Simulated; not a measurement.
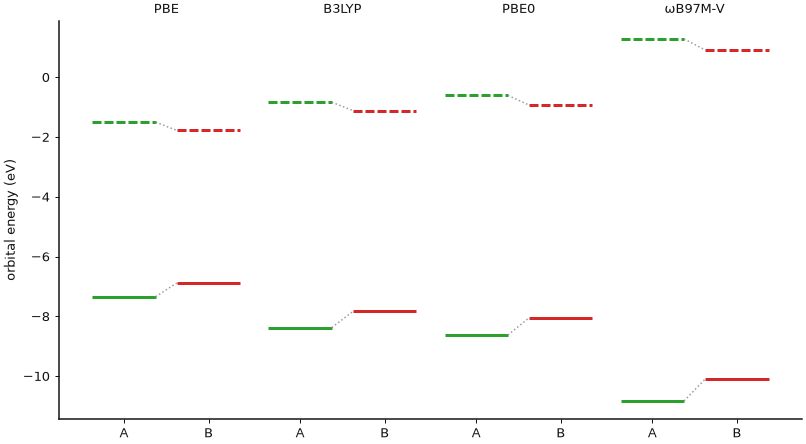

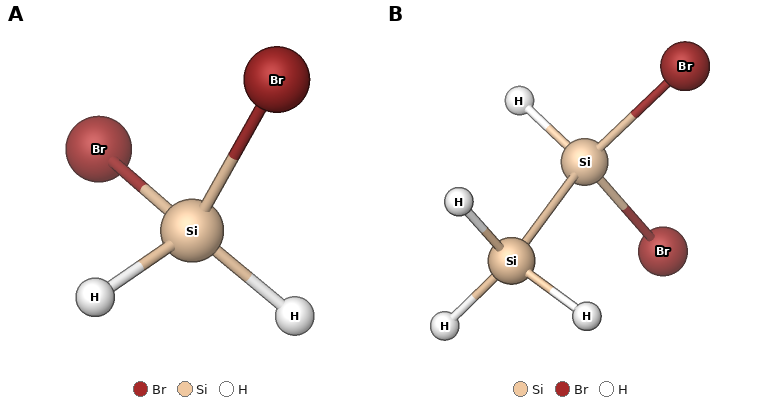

One change: A, SiH₂Br₂ (SMILES Br[SiH2]Br), becomes B, Si₂H₄Br₂ (SMILES [SiH3][SiH](Br)Br). H on Si is replaced by SiH₃. HOMO (solid) and LUMO (dashed) computed in def2-TZVPP at PBE0-D4/def2-TZVP geometries, both minima by their frequencies, gas phase. Empty levels above zero depend strongly on the basis.

> What does the change do to HOMO and LUMO?

PBE: the HOMO rises by 0.46 eV, the LUMO falls by 0.28 eV, and the separation goes from 5.84 to 5.10 eV. B3LYP: the HOMO rises by 0.54 eV, the LUMO falls by 0.28 eV, and the separation goes from 7.54 to 6.72 eV. PBE0: the HOMO rises by 0.58 eV, the LUMO falls by 0.32 eV, and the separation goes from 8.02 to 7.11 eV. ωB97M-V: the HOMO rises by 0.73 eV, the LUMO falls by 0.37 eV, and the separation goes from 12.11 to 11.01 eV.

> Do the functionals agree on the effect?

They agree on the direction for both levels; the HOMO shift lies between 0.46 and 0.73 eV and the LUMO shift between −0.37 and −0.28 eV, while the separations themselves differ by up to 6.3 eV between functionals.
